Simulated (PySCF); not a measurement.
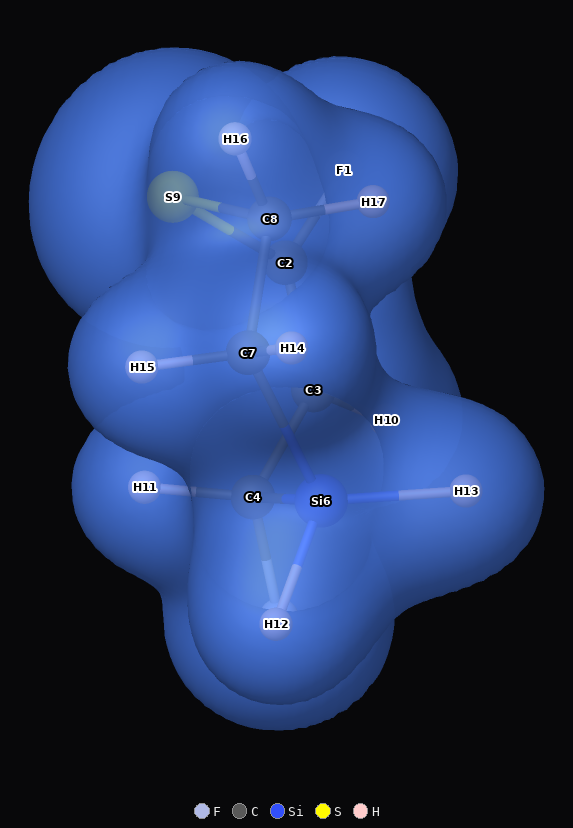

*C$_{5}$H$_{8}$F$_{2}$SSi. Isosurface of the electron density at 0.1 e/Å³ (blue), seen at an oblique angle.*

Geometry: GFN2-xTB.

Level of theory: PBE0/pcSseg-1, SCF density, gas phase, non-relativistic (PySCF).

```xyz
17

F    -0.8152    3.1322   -0.0878
C    -0.7719    1.8285    0.2547
C    -1.5805    0.9528   -0.3224
C    -1.5933   -0.4951    0.0017
F    -2.7354   -1.0680   -0.5331
Si   -0.0479   -1.4204   -0.7075
C     1.4566   -0.9137    0.3473
C     1.6907    0.5853    0.4687
S     0.4334    1.4460    1.4950
H    -2.2601    1.2797   -1.0966
H    -1.6636   -0.6439    1.0860
H    -0.2984   -2.8531   -0.5692
H     0.1187   -0.9970   -2.1003
H     2.3557   -1.3575   -0.0849
H     1.3630   -1.3292    1.3526
H     2.6288    0.7866    0.9873
H     1.7126    1.0788   -0.5014
```

Question: How is the density connected at this value?

Answer: At this value the surface is in one piece. It bridges the sampled C–C (1.32 Å), C–F (1.35 Å), C–S (1.77 Å) and C–Si (1.91 Å) contacts, where the density stays above the isovalue. On the grid the lowest density along these lines, outside the cores, is 2.3 e/Å³ (C–C, 1.32 Å), 1.8 e/Å³ (C–F, 1.35 Å), 1.3 e/Å³ (C–S, 1.77 Å) and 0.77 e/Å³ (C–Si, 1.91 Å).

Timing: the PBE0/pcSseg-1 NMR shielding run behind this (17 atoms in its input) took 87 s of wall time on one thread of Arm Neoverse N1, with a peak memory of 0.93 GiB. The host was shared, so the time is rough.
